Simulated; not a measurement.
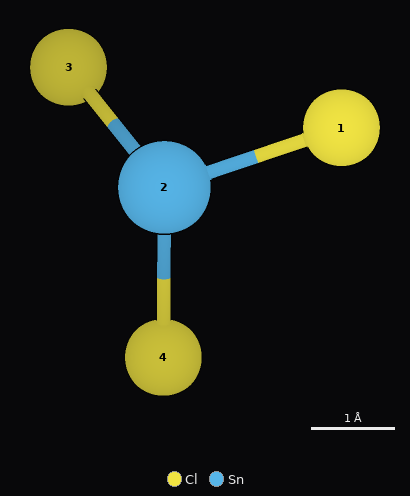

Figure 1. The structure as given in the input (ball-and-stick view, seen at a tilt; atoms are numbered from 1 in the order of the input). Sticks mark near contacts. Bond lengths as drawn: Cl–Sn 2.29 Å.

**SnCl₃: geometry relaxation**

- system: SnCl₃, multiplicity 2
- method: r2SCAN/def2-SVP, UKS, core potentials def2-SVP

Figures and captions count atoms from 1; the log counts them from 0 in places.

The program's output:
```
The last accepted step is kept in runs//last_step.txt (removed where the run ends without a failure and the disk answers)
Functional definition: r2SCAN
  name "r2SCAN"
  parameter k0 = 0.174
  parameter k1 = 0.065
  parameter a1 = 4.9479
  exchange = r2scan_x(k0 = k0, k1 = k1, a1 = a1)
  correlation = r2scan_c
876 factors; their error is unknown
mean field evaluation 1: about -43389.5957 eV, gradient 1.3e1 eV
mean field evaluation 2: about -43388.1487 eV, gradient 2.0e1 eV
mean field evaluation 4: about -43390.5263 eV, gradient 3.9e-1 eV
mean field evaluation 8: about -43390.4859 eV, gradient 9.1e-3 eV
mean field -43390.48587924 eV, -1594.5709449342 hartree, gradient 4.9e-5 eV, S^2 0.753187; 0 other end points of the search recorded, 0 dependent functions left out
the calculation of the forces begins
reference -43390.48588935 eV, -1594.5709453059 hartree; 37, 36 occupied and 43, 44 virtual orbitals, 876 factors
relax step   1: F+E_penalty+E_count = -43390.48587924 eV  Δ(F+E_penalty+E_count) = +0.000e0 eV  max|allowed force component| = 1.518e0 eV/Å  Δτ_max = 0.0000 Å  (28 SCF iters, accepted)
these checks for a lower state are left out or cut short: starts, cluster_reference, orbital_swaps, neighbouring_geometries, increment
876 factors; their error is unknown
mean field evaluation 16: about -43390.6860 eV, gradient 2.0e-1 eV
mean field -43390.64660611 eV, -1594.5768515378 hartree, gradient 2.6e-5 eV, S^2 0.754075; 0 other end points of the search recorded, 0 dependent functions left out
the calculation of the forces begins
reference -43390.64661615 eV, -1594.5768519070 hartree; 37, 36 occupied and 43, 44 virtual orbitals, 876 factors
relax step   2: F+E_penalty+E_count = -43390.64660611 eV  Δ(F+E_penalty+E_count) = -1.607e-1 eV  max|allowed force component| = 1.758e-1 eV/Å  Δτ_max = 0.0821 Å  (31 SCF iters, accepted)
these checks for a lower state are left out or cut short: starts, cluster_reference, orbital_swaps, neighbouring_geometries, increment
876 factors; their error is unknown
mean field -43390.64978622 eV, -1594.5769684049 hartree, gradient 1.7e-5 eV, S^2 0.753939; 0 other end points of the search recorded, 0 dependent functions left out
the calculation of the forces begins
reference -43390.64979627 eV, -1594.5769687741 hartree; 37, 36 occupied and 43, 44 virtual orbitals, 876 factors
relax step   3: F+E_penalty+E_count = -43390.64978622 eV  Δ(F+E_penalty+E_count) = -3.180e-3 eV  max|allowed force component| = 3.379e-3 eV/Å  Δτ_max = 0.0111 Å  (34 SCF iters, accepted)
876 factors; their error is unknown
mean field evaluation 32: about -43386.7620 eV, gradient 2.5e1 eV
```

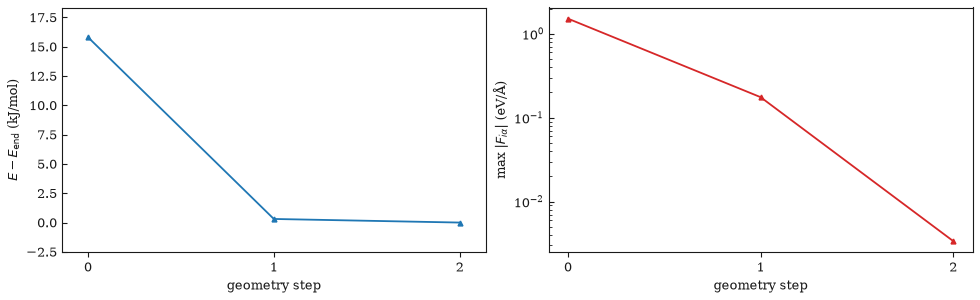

Figure 2. Progress of the relaxation, step by step (the first geometry is step 0 here and step 1 in the log).

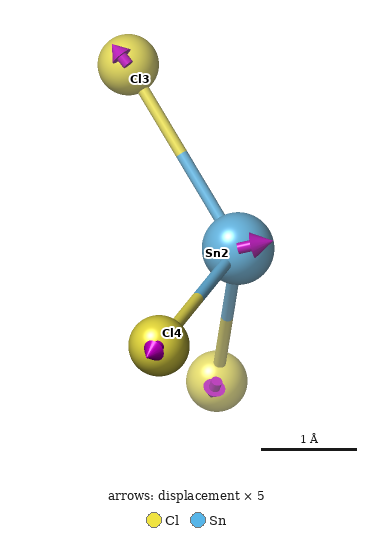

Figure 3. The starting structure with the displacements as pink arrows, magnified 5 times (ball-and-stick view, seen at an oblique angle). The two geometries are laid on each other by the best rigid fit. Sn2 moves most after the best rigid fit: 0.077 Å. Largest moves by element: Sn 0.077 Å, Cl 0.057 Å. Distances before and after: Cl1–Sn2 2.287 → 2.371 Å. The energy falls by 15.8 kJ/mol in 2 geometry steps. Largest force component: 1.5 eV/Å at the start, 0.0034 eV/Å at the end. (Atoms are counted from 1 in the order of the input.)

```
mean field -43390.64978622 eV, -1594.5769684049 hartree, gradient 1.7e-5 eV, S^2 0.753939; 1 other end points of the search recorded, 0 dependent functions left out
the calculation of the forces begins
reference -43390.64979627 eV, -1594.5769687741 hartree; 37, 36 occupied and 43, 44 virtual orbitals, 876 factors
Total energy: -43390.64979627 eV, -1594.5769687741 hartree
Atom 0 at    -1.124136    -0.172920     2.048999 Å, force     0.001376    -0.001274    -0.002956 eV/Å
Atom 1 at     0.018825     0.073268    -0.013122 Å, force     0.000231     0.001298    -0.000031 eV/Å
Atom 2 at     1.941435    -1.310944     0.069043 Å, force    -0.003379     0.000404     0.000116 eV/Å
Atom 3 at    -1.395905    -0.773034    -1.716510 Å, force     0.001772    -0.000429     0.002871 eV/Å
Dipole moment:     0.110362     0.430286    -0.076649 e Å
```

Trajectory as extended XYZ (Å, eV, eV/Å), 3 frames, from step=1 to step=3:
```
4
Properties=species:S:1:pos:R:3:forces:R:3 step=1 energy=-43390.48588
Cl   -1.0966   -0.1617    2.0009   -0.6349  -0.1917   1.1290
Sn    0.0000    0.0000    0.0000    0.3900   1.5178  -0.2698
Cl    1.8988   -1.2738    0.0660    1.0290  -0.8089   0.0556
Cl   -1.3620   -0.7482   -1.6785   -0.7841  -0.5172  -0.9148
4
Properties=species:S:1:pos:R:3:forces:R:3 step=2 energy=-43390.64661
Cl   -1.1290   -0.1719    2.0585    0.0784   0.0193  -0.1407
Sn    0.0202    0.0783   -0.0142   -0.0453  -0.1758   0.0317
Cl    1.9516   -1.3153    0.0694   -0.1307   0.0966  -0.0066
Cl   -1.4026   -0.7747   -1.7252    0.0976   0.0598   0.1155
4
Properties=species:S:1:pos:R:3:forces:R:3 step=3 energy=-43390.64979
Cl   -1.1241   -0.1729    2.0490    0.0014  -0.0013  -0.0030
Sn    0.0188    0.0733   -0.0131    0.0002   0.0013   0.0000
Cl    1.9414   -1.3109    0.0690   -0.0034   0.0004   0.0001
Cl   -1.3959   -0.7730   -1.7165    0.0018  -0.0004   0.0029
```

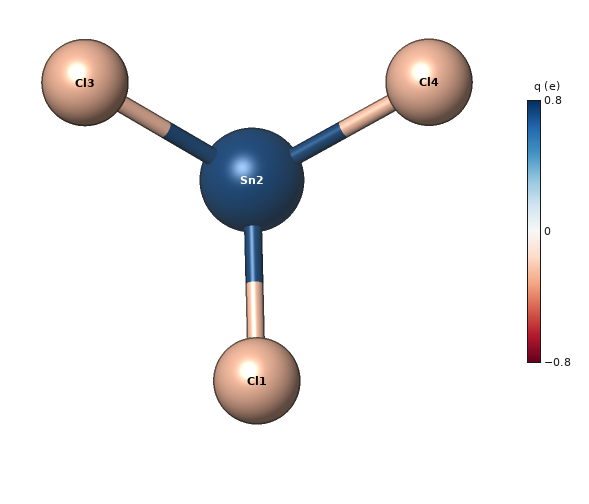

Figure 4. Mulliken charges, as the colour of each atom (ball-and-stick view, seen on its broad side; atoms are numbered from 1 in the order of the input). By element: Cl −0.25 and Sn +0.76 e.

This output came from the following input.

Input file:
```yaml
crystal:
  periodic: [false, false, false]
  atoms:
    - {symbol: Cl, position_ang: [-1.096620, -0.161700, 2.000940]}
    - {symbol: Sn, position_ang: [-0.000010, -0.000000, -0.000030]}
    - {symbol: Cl, position_ang: [1.898840, -1.273760, 0.066050]}
    - {symbol: Cl, position_ang: [-1.361990, -0.748170, -1.678550]}
basis:
  gaussian:
    orbitals: def2-SVP
magnetization:
  spin_polarized: true
  initial_magnetization: 1
relax: {}
hamiltonian:
  xc: r2scan
```

Command:
```bash
dft run in.yaml --threads 1 --pin off --max-ram 3480MiB --events-out events.jsonl --progress --plain --runs-dir runs
```

Key numbers:

| quantity | value |
| --- | --- |
| outcome | converged |
| total energy | −1594.576969 hartree |
| basis functions | 80 |
| largest force | 0.004 eV/Å |
| ⟨S²⟩ | 0.754 |
| SCF solution under orbital rotations | stable |
| dipole moment | 2.17 D |
| hardware | 1 thread of Arm Neoverse V1, 24 GiB of memory available, shared host |
| wall time | 47 s |
| peak memory | 0.22 GiB |
